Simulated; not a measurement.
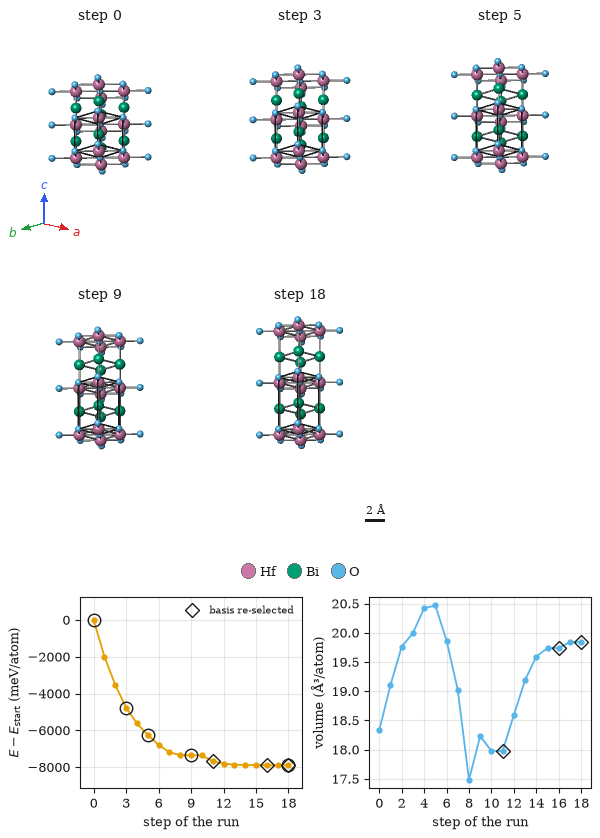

Frames of a relaxation of solid HfBiO (a generated structure, set up in P4/mmm) (coarse preliminary run), marked on the history of the run. A ball-and-stick model of the cell of the calculation, repeated 2 × 2 × 2 with one cell outlined, seen from a free direction.

The calculation used DFT PBE, scalar-relativistic, plane waves, PAW. Set-up: plane-wave cutoff 420 eV; k-point mesh 4 × 4 × 4; occupations gaussian; smearing width 0.1 eV; no spin polarisation; cell and atoms relaxed; force threshold 0.04 eV/Å; at most 70 steps.

> Describe the path.

After 15 accepted moves (18 points after the start) the energy has fallen by 7892 meV per atom. All forces vanish by symmetry, so only the cell relaxes. The pressure goes from 122.27 to 0.08 GPa. At 3 points the geometry stayed and the basis and grid were re-selected for the new cell (energy shift of 326 meV per atom at most each time). No atom moves by more than 0.005 Å relative to the cell. The volume changes by +8.2 %, with a = b 3.780 → 3.152 Å (−16.6 %), c 3.850 → 5.991 Å (+55.6 %). Near-neighbour distances that change, for instance: Bi–Hf 1.925 → 2.995 Å, Hf–Hf 3.780 → 3.152 Å, Bi–Bi 3.780 → 3.152 Å, Hf–O 2.673 → 2.229 Å. The space group stays P4/mmm (No. 123). Energy changes below include the shifts from bases selected anew. From step 0 to 3: volume +9.1 %, energy −4768 meV per atom. From step 3 to 5: volume +2.4 %, energy −1477 meV per atom. From step 5 to 9: volume −10.9 %, energy −1107 meV per atom. From step 9 to 18: volume +8.8 %, energy −540 meV per atom.

```json
{"step": "0", "E − E(0), meV/atom": "0.00", "pressure, GPa": "122.27", "volume, Å³/atom": "18.333", "note": ""}
{"step": "1", "E − E(0), meV/atom": "-1997.51", "pressure, GPa": "88.20", "volume, Å³/atom": "19.106", "note": ""}
{"step": "2", "E − E(0), meV/atom": "-3534.97", "pressure, GPa": "65.59", "volume, Å³/atom": "19.762", "note": ""}
{"step": "3", "E − E(0), meV/atom": "-4768.04", "pressure, GPa": "46.24", "volume, Å³/atom": "19.995", "note": ""}
{"step": "4", "E − E(0), meV/atom": "-5616.94", "pressure, GPa": "28.35", "volume, Å³/atom": "20.419", "note": ""}
{"step": "5", "E − E(0), meV/atom": "-6244.96", "pressure, GPa": "14.87", "volume, Å³/atom": "20.468", "note": ""}
{"step": "6", "E − E(0), meV/atom": "-6784.80", "pressure, GPa": "7.95", "volume, Å³/atom": "19.868", "note": ""}
{"step": "7", "E − E(0), meV/atom": "-7187.81", "pressure, GPa": "2.87", "volume, Å³/atom": "19.023", "note": ""}
{"step": "8", "E − E(0), meV/atom": "-7346.07", "pressure, GPa": "7.10", "volume, Å³/atom": "17.486", "note": ""}
{"step": "9", "E − E(0), meV/atom": "-7352.02", "pressure, GPa": "-2.52", "volume, Å³/atom": "18.233", "note": ""}
{"step": "10", "E − E(0), meV/atom": "-7354.91", "pressure, GPa": "0.20", "volume, Å³/atom": "17.978", "note": ""}
{"step": "11", "E − E(0), meV/atom": "-7680.63", "pressure, GPa": "14.86", "volume, Å³/atom": "17.978", "note": "same geometry, new basis"}
{"step": "12", "E − E(0), meV/atom": "-7801.72", "pressure, GPa": "8.20", "volume, Å³/atom": "18.593", "note": ""}
{"step": "13", "E − E(0), meV/atom": "-7863.62", "pressure, GPa": "3.37", "volume, Å³/atom": "19.190", "note": ""}
{"step": "14", "E − E(0), meV/atom": "-7881.54", "pressure, GPa": "0.82", "volume, Å³/atom": "19.594", "note": ""}
{"step": "15", "E − E(0), meV/atom": "-7882.79", "pressure, GPa": "0.01", "volume, Å³/atom": "19.738", "note": ""}
{"step": "16", "E − E(0), meV/atom": "-7891.21", "pressure, GPa": "0.57", "volume, Å³/atom": "19.738", "note": "same geometry, new basis"}
{"step": "17", "E − E(0), meV/atom": "-7891.59", "pressure, GPa": "0.08", "volume, Å³/atom": "19.840", "note": ""}
{"step": "18", "E − E(0), meV/atom": "-7891.76", "pressure, GPa": "0.08", "volume, Å³/atom": "19.840", "note": "same geometry, new basis"}
```

Limits of the set-up: the k-point mesh may be coarse for a cell with partly filled bands.

The PBE cell relaxation behind this (3 atoms in its input) took 1.7 min (wall time) on one thread of Intel Xeon at 2.5 GHz (Skylake/Cascade Lake), with a peak memory of 0.39 GiB. The command was `dft run input.yaml --threads 1 --pin off --max-ram 2560MiB --backend cpu --events-out ev --progress --plain --runs-dir out`. The host was shared with other jobs. The program was a development build.
